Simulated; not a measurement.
# Electronic density of states of amorphous InGaZnO₄ at 6.61 g/cm³ by PBEsol, PBE, r²SCAN and HSE06

Amorphous InGaZnO₄ at 6.61 g/cm³. The cell has 84 atoms. It was melted and quenched with a machine-learned potential, then relaxed with PBE. The same atoms were then run with PBEsol, PBE, r²SCAN and HSE06, each at the Γ point alone. Each curve has its zero at its own highest filled level.

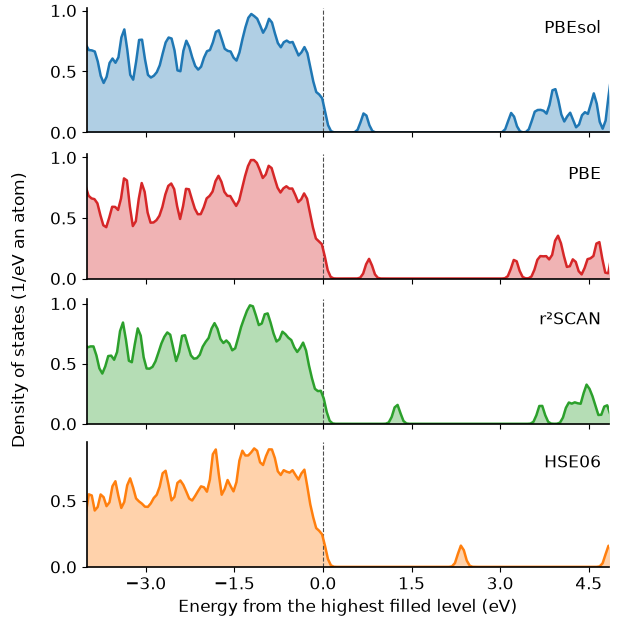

```
functional  gap (eV)
    PBEsol      0.70
       PBE      0.78
    r²SCAN      1.25
     HSE06      2.34
```

The lone PBEsol peak at 0.7 eV is a single level: the Γ point catches only the bottom of that band here and with the other functionals, and more k-points would fill the empty stretch above it. From PBEsol to HSE06 the gap grows by 1.64 eV, from 0.70 to 2.34 eV. Spin–orbit coupling is left out.

Unless a measurement is named, the values are calculated.

Run times and hardware (SCF and DOS, ZnInGaO4, 84 atoms, k-mesh 1×1×1), all on 4 threads of Arm Neoverse V1, shared host:

| level | cutoff | wall time |
| --- | --- | --- |
| PBE | 420 eV | 24 s |
| HSE06 | 420 eV | 6.6 min |
| r2SCAN | 500 eV | 52 s |
| PBEsol | 420 eV | 24 s |
